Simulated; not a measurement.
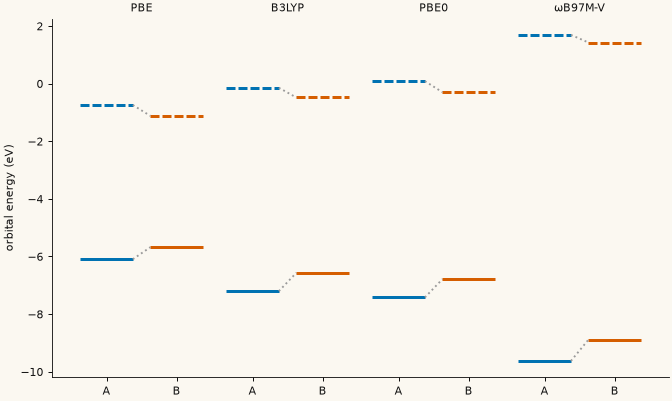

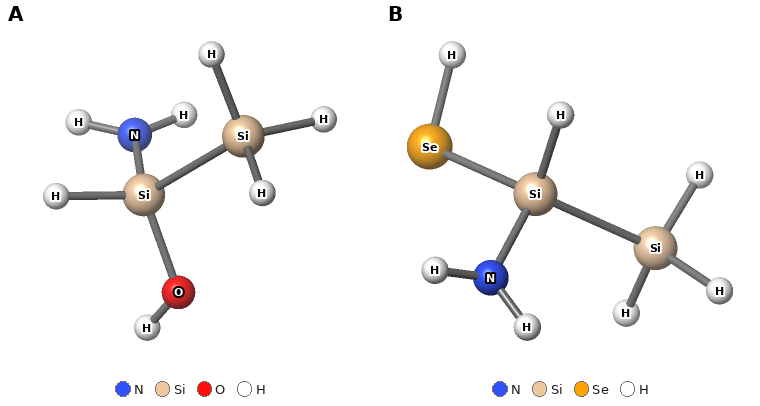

One change: A, Si₂NH₇O (SMILES N[Si@@H](O)[SiH3]), becomes B, Si₂NH₇Se (SMILES N[Si@@H]([SiH3])[SeH]). OH on Si is replaced by SeH. HOMO (solid) and LUMO (dashed) computed in def2-TZVPP at PBE0-D4/def2-TZVP geometries, both minima by their frequencies, gas phase. Empty levels above zero depend strongly on the basis.

Q: What does the change do to HOMO and LUMO?

A: PBE: the HOMO rises by 0.42 eV, the LUMO falls by 0.38 eV, and the separation goes from 5.35 to 4.56 eV. B3LYP: the HOMO rises by 0.64 eV, the LUMO falls by 0.34 eV, and the separation goes from 7.06 to 6.08 eV. PBE0: the HOMO rises by 0.63 eV, the LUMO falls by 0.38 eV, and the separation goes from 7.51 to 6.49 eV. ωB97M-V: the HOMO rises by 0.74 eV, the LUMO falls by 0.27 eV, and the separation goes from 11.32 to 10.31 eV.

Q: Do the functionals agree on the effect?

A: They agree on the direction for both levels; the HOMO shift lies between 0.42 and 0.74 eV and the LUMO shift between −0.38 and −0.27 eV, while the separations themselves differ by up to 6.0 eV between functionals.
